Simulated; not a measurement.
Geometry relaxation, with input and output: AlNH2OF

- system: AlNH2OF, multiplicity 2
- method: PBE0/def2-SVP, UKS

Figures and captions count atoms from 1; the log counts them from 0 in places.

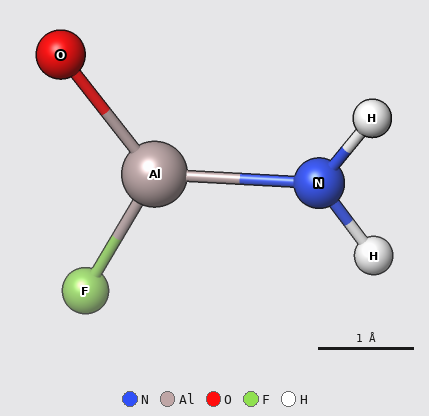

**Figure 1.** The input geometry (ball-and-stick view, seen at a tilt). Sticks mark near contacts.

## Results in brief

| quantity | value |
| --- | --- |
| outcome | converged |
| total energy | −472.911215 hartree |
| basis functions | 70 |
| largest force | 0.011 eV/Å |
| ⟨S²⟩ | 0.753 |
| SCF solution under orbital rotations | stable |
| dipole moment | 2.87 D |
| hardware | 1 thread of Arm Neoverse V2, 24 GiB of memory available, shared host |
| wall time | 45 s |
| peak memory | 0.18 GiB |

## The input
```yaml
crystal:
  periodic: [false, false, false]
  atoms:
    - {symbol: N, position_ang: [-0.569800, 0.926800, -0.530800]}
    - {symbol: Al, position_ang: [-0.133300, -0.630000, 0.151800]}
    - {symbol: O, position_ang: [1.368400, -1.004200, 0.819000]}
    - {symbol: F, position_ang: [-1.265600, -1.822100, 0.146500]}
    - {symbol: H, position_ang: [-1.473200, 1.130200, -0.925100]}
    - {symbol: H, position_ang: [0.029600, 1.732300, -0.586700]}
basis:
  gaussian:
    orbitals: def2-SVP
magnetization:
  spin_polarized: true
  initial_magnetization: 1
hamiltonian:
  xc: pbe0
relax: {}
```

Run as:
```bash
dft run molecule.yaml --threads 1 --pin off --max-ram 3480MiB --events-out events.jsonl --progress --plain --runs-dir runs
```

## Log
```
The last accepted step is kept in runs//last_step.txt (removed where the run ends without a failure and the disk answers)
Functional definition: PBE0
  name "PBE0"
  parameter a = 0.25
  parameter kappa = 0.804
  parameter beta = 0.06672455060314922
  exchange = (1 - a)*pbe_x(kappa = kappa, mu = beta*pi^2/3) + a*exact_x
  correlation = pbe_c(beta = beta)
704 factors; integrals over basis functions are off by at most 3.7e-4 eV
mean field evaluation 1: about -12859.0906 eV, gradient 4.7e1 eV
mean field evaluation 2: about -12830.5782 eV, gradient 9.1e1 eV
mean field evaluation 4: about -12867.0936 eV, gradient 1.6e1 eV
mean field evaluation 8: about -12868.3711 eV, gradient 1.6e-1 eV
mean field evaluation 16: about -12868.3888 eV, gradient 2.1e-3 eV
mean field evaluation 32: about -12868.5023 eV, gradient 1.5e-5 eV
mean field -12868.50232679 eV, -472.9087379255 hartree, gradient 5.1e-6 eV, S^2 0.752362; 4 other end points of the search recorded, 0 dependent functions left out
the calculation of the forces begins
reference -12868.50235420 eV, -472.9087389327 hartree; 20, 19 occupied and 50, 51 virtual orbitals, 704 factors
relax step   1: F+E_penalty+E_count = -12868.50232679 eV  Δ(F+E_penalty+E_count) = +0.000e0 eV  max|allowed force component| = 1.592e0 eV/Å  Δτ_max = 0.0000 Å  (137 SCF iters, accepted)
these checks for a lower state are left out or cut short: starts, cluster_reference, orbital_swaps, neighbouring_geometries, increment
704 factors; integrals over basis functions are off by at most 3.8e-4 eV
mean field -12868.54787417 eV, -472.9104117606 hartree, gradient 4.3e-6 eV, S^2 0.752440; 0 other end points of the search recorded, 0 dependent functions left out
the calculation of the forces begins
reference -12868.54790146 eV, -472.9104127636 hartree; 20, 19 occupied and 50, 51 virtual orbitals, 704 factors
relax step   2: F+E_penalty+E_count = -12868.54787417 eV  Δ(F+E_penalty+E_count) = -4.555e-2 eV  max|allowed force component| = 8.441e-1 eV/Å  Δτ_max = 0.0193 Å  (60 SCF iters, accepted)
these checks for a lower state are left out or cut short: starts, cluster_reference, orbital_swaps, neighbouring_geometries, increment
704 factors; integrals over basis functions are off by at most 3.9e-4 eV
mean field evaluation 64: about -12868.5688 eV, gradient 1.8e-4 eV
mean field -12868.56875809 eV, -472.9111792307 hartree, gradient 4.1e-6 eV, S^2 0.752550; 0 other end points of the search recorded, 0 dependent functions left out
the calculation of the forces begins
reference -12868.56878520 eV, -472.9111802269 hartree; 20, 19 occupied and 50, 51 virtual orbitals, 704 factors
relax step   3: F+E_penalty+E_count = -12868.56875809 eV  Δ(F+E_penalty+E_count) = -2.088e-2 eV  max|allowed force component| = 1.030e-1 eV/Å  Δτ_max = 0.0302 Å  (59 SCF iters, accepted)
these checks for a lower state are left out or cut short: starts, cluster_reference, orbital_swaps, neighbouring_geometries, increment
704 factors; integrals over basis functions are off by at most 3.8e-4 eV
mean field -12868.56923266 eV, -472.9111966709 hartree, gradient 4.1e-6 eV, S^2 0.752560; 0 other end points of the search recorded, 0 dependent functions left out
the calculation of the forces begins
reference -12868.56925975 eV, -472.9111976663 hartree; 20, 19 occupied and 50, 51 virtual orbitals, 704 factors
relax step   4: F+E_penalty+E_count = -12868.56923266 eV  Δ(F+E_penalty+E_count) = -4.746e-4 eV  max|allowed force component| = 2.519e-2 eV/Å  Δτ_max = 0.0071 Å  (52 SCF iters, accepted)
these checks for a lower state are left out or cut short: starts, cluster_reference, orbital_swaps, neighbouring_geometries, increment
704 factors; integrals over basis functions are off by at most 3.8e-4 eV
mean field -12868.56926089 eV, -472.9111977080 hartree, gradient 1.3e-6 eV, S^2 0.752560; 0 other end points of the search recorded, 0 dependent functions left out
the calculation of the forces begins
reference -12868.56928797 eV, -472.9111987034 hartree; 20, 19 occupied and 50, 51 virtual orbitals, 704 factors
relax step   5: F+E_penalty+E_count = -12868.56926089 eV  Δ(F+E_penalty+E_count) = -2.822e-5 eV  max|allowed force component| = 2.482e-2 eV/Å  Δτ_max = 0.0008 Å  (48 SCF iters, accepted)
these checks for a lower state are left out or cut short: starts, cluster_reference, orbital_swaps, neighbouring_geometries, increment
704 factors; integrals over basis functions are off by at most 3.8e-4 eV
mean field evaluation 96: about -12868.5697 eV, gradient 2.2e-5 eV
mean field -12868.56969822 eV, -472.9112137796 hartree, gradient 3.2e-6 eV, S^2 0.752556; 0 other end points of the search recorded, 0 dependent functions left out
the calculation of the forces begins
reference -12868.56972529 eV, -472.9112147747 hartree; 20, 19 occupied and 50, 51 virtual orbitals, 704 factors
relax step   6: F+E_penalty+E_count = -12868.56969822 eV  Δ(F+E_penalty+E_count) = -4.373e-4 eV  max|allowed force component| = 9.243e-3 eV/Å  Δτ_max = 0.0135 Å  (60 SCF iters, accepted)
704 factors; integrals over basis functions are off by at most 3.8e-4 eV
mean field evaluation 128: about -12868.5234 eV, gradient 1.4e-1 eV
```

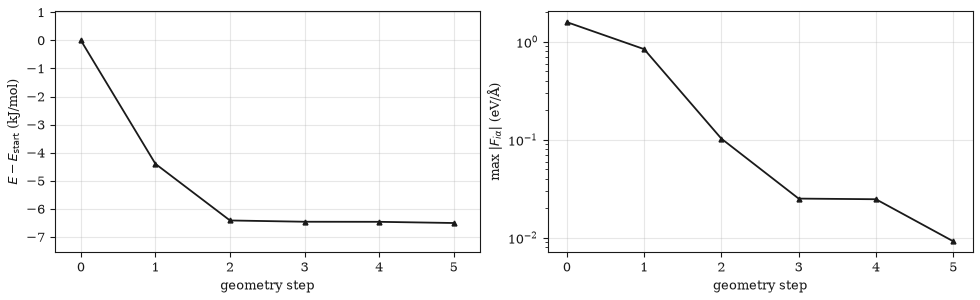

**Figure 2.** Progress of the relaxation, step by step (the first geometry is step 0 here and step 1 in the log).

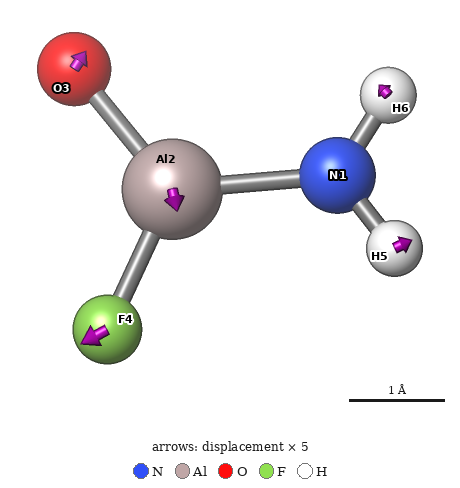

**Figure 3.** The starting structure with the displacements as pink arrows, magnified 5 times (ball-and-stick view, seen at a tilt). The two geometries are laid on each other by the best rigid fit. F4 moves most after the best rigid fit: 0.066 Å. Largest moves by element: F 0.066 Å, Al 0.051 Å, O 0.047 Å, H 0.042 Å, N 0.004 Å. Among the contacts that change: Al2–O3 1.685 → 1.747 Å, Al2–F4 1.644 → 1.657 Å, N1–H5 1.006 → 1.013 Å. Among the angles that change: N1–Al2–F4 118.1° → 122.1°, N1–Al2–O3 124.9° → 121.1°. Over 5 geometry steps the energy falls by 6.50 kJ/mol. The largest force component goes from 1.6 to 0.0092 eV/Å. (Atoms are counted from 1 in the order of the input.)

```
mean field -12868.56969822 eV, -472.9112137796 hartree, gradient 3.2e-6 eV, S^2 0.752556; 5 other end points of the search recorded, 0 dependent functions left out
the calculation of the forces begins
reference -12868.56972529 eV, -472.9112147747 hartree; 20, 19 occupied and 50, 51 virtual orbitals, 704 factors
Total energy: -12868.56972529 eV, -472.9112147747 hartree
Atom 0 at    -0.571430     0.930448    -0.532623 Å, force    -0.003032     0.004248    -0.002453 eV/Å
Atom 1 at    -0.181221    -0.640567     0.138253 Å, force    -0.006408    -0.009243     0.000503 eV/Å
Atom 2 at     1.396184    -0.966112     0.815807 Å, force     0.005202    -0.000378     0.002169 eV/Å
Atom 3 at    -1.275685    -1.884792     0.164321 Å, force     0.004179     0.002780     0.000609 eV/Å
Atom 4 at    -1.468836     1.170250    -0.937567 Å, force    -0.001266     0.004024    -0.001686 eV/Å
Atom 5 at     0.057088     1.723773    -0.573492 Å, force     0.001324    -0.001432     0.000858 eV/Å
Dipole moment:    -0.154404     0.527248    -0.233544 e Å
```

## Trajectory as extended XYZ (Å, eV, eV/Å), 6 frames, from step=1 to step=6
```
6
Properties=species:S:1:pos:R:3:forces:R:3 step=1 energy=-12868.50233
N    -0.5698    0.9268   -0.5308    0.2964  -0.2885   0.2040
Al   -0.1333   -0.6300    0.1518   -1.5053   0.7113  -0.7819
O     1.3684   -1.0042    0.8190    1.5925  -0.3362   0.6869
F    -1.2656   -1.8221    0.1465   -0.2687  -0.4256   0.0467
H    -1.4732    1.1302   -0.9251   -0.2949   0.0441  -0.1212
H     0.0296    1.7323   -0.5867    0.1799   0.2949  -0.0347
6
Properties=species:S:1:pos:R:3:forces:R:3 step=2 energy=-12868.54787
N    -0.5691    0.9294   -0.5314    0.1666  -0.0612   0.0808
Al   -0.1468   -0.6323    0.1479   -0.8441   0.3702  -0.4297
O     1.3835   -0.9999    0.8229    0.8403  -0.1572   0.3559
F    -1.2724   -1.8398    0.1499   -0.1210  -0.2290   0.0340
H    -1.4759    1.1381   -0.9288   -0.0648   0.0131  -0.0277
H     0.0367    1.7374   -0.5859    0.0231   0.0641  -0.0133
6
Properties=species:S:1:pos:R:3:forces:R:3 step=3 energy=-12868.56876
N    -0.5677    0.9326   -0.5322    0.0140  -0.0077   0.0064
Al   -0.1689   -0.6367    0.1404   -0.1030  -0.0033  -0.0305
O     1.3993   -0.9849    0.8239    0.0385   0.0067   0.0099
F    -1.2799   -1.8681    0.1572    0.0369   0.0096   0.0081
H    -1.4727    1.1531   -0.9324    0.0149   0.0099   0.0019
H     0.0461    1.7369   -0.5822   -0.0013  -0.0152   0.0043
6
Properties=species:S:1:pos:R:3:forces:R:3 step=4 energy=-12868.56923
N    -0.5681    0.9326   -0.5317   -0.0137  -0.0036   0.0003
Al   -0.1755   -0.6372    0.1421   -0.0036  -0.0252  -0.0110
O     1.3994   -0.9790    0.8204   -0.0227   0.0147  -0.0071
F    -1.2787   -1.8750    0.1586    0.0229   0.0151   0.0096
H    -1.4708    1.1578   -0.9344    0.0133   0.0112   0.0017
H     0.0497    1.7338   -0.5803    0.0037  -0.0123   0.0065
6
Properties=species:S:1:pos:R:3:forces:R:3 step=5 energy=-12868.56926
N    -0.5682    0.9324   -0.5317   -0.0128  -0.0049   0.0010
Al   -0.1757   -0.6373    0.1421   -0.0043  -0.0248  -0.0113
O     1.3994   -0.9783    0.8201   -0.0216   0.0136  -0.0064
F    -1.2788   -1.8753    0.1587    0.0230   0.0149   0.0097
H    -1.4707    1.1581   -0.9345    0.0125   0.0121   0.0012
H     0.0501    1.7333   -0.5799    0.0032  -0.0109   0.0058
6
Properties=species:S:1:pos:R:3:forces:R:3 step=6 energy=-12868.56970
N    -0.5714    0.9304   -0.5326   -0.0030   0.0042  -0.0025
Al   -0.1812   -0.6406    0.1383   -0.0064  -0.0092   0.0005
O     1.3962   -0.9661    0.8158    0.0052  -0.0004   0.0022
F    -1.2757   -1.8848    0.1643    0.0042   0.0028   0.0006
H    -1.4688    1.1703   -0.9376   -0.0013   0.0040  -0.0017
H     0.0571    1.7238   -0.5735    0.0013  -0.0014   0.0009
```

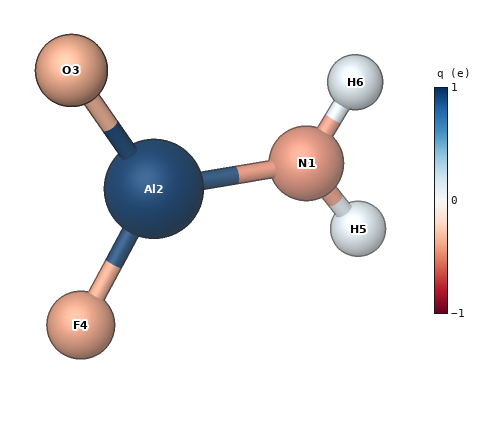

**Figure 4.** Mulliken charges, as the colour of each atom (ball-and-stick view, seen at a tilt; atoms are numbered from 1 in the order of the input). By element: N −0.49, Al +0.97, O −0.35, F −0.42 and H +0.14 to +0.15 e.
